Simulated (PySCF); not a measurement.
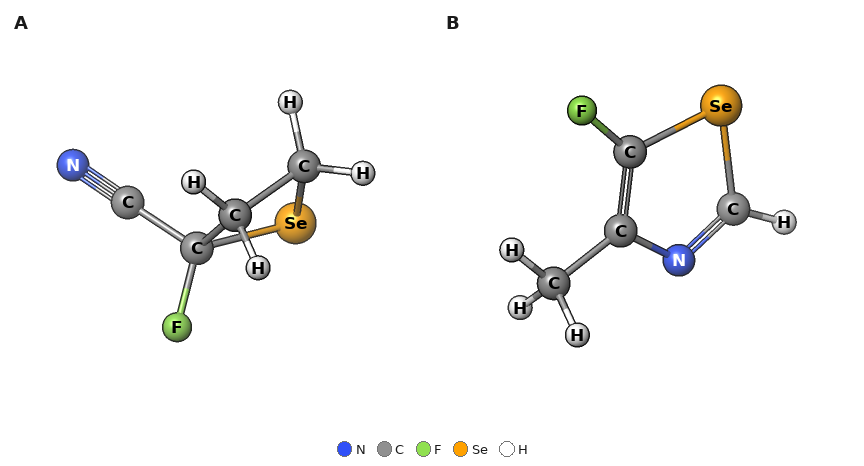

2 stationary structures of one formula. Geometries: PBE0-D3(BJ)/def2-SVP. Electronic energies: PBE0-D3(BJ)/def2-SVP (PySCF 2.14.0), without zero-point energy. No frequency run is at hand to confirm each as a minimum.

**Which is lowest in energy, and by how much?**

B is lowest; A lies 0.792 eV above it. A is `N#C[C@]1(F)CC[Se]1`, B is `Cc1nc[se]c1F`.

Timing: of two timed runs behind this (PBE0-D3(BJ)/def2-SVP geometry optimisation; inputs of 11 atoms), the shorter needed 98 s of wall time and the longer 2 min, on one thread (processor not recorded).
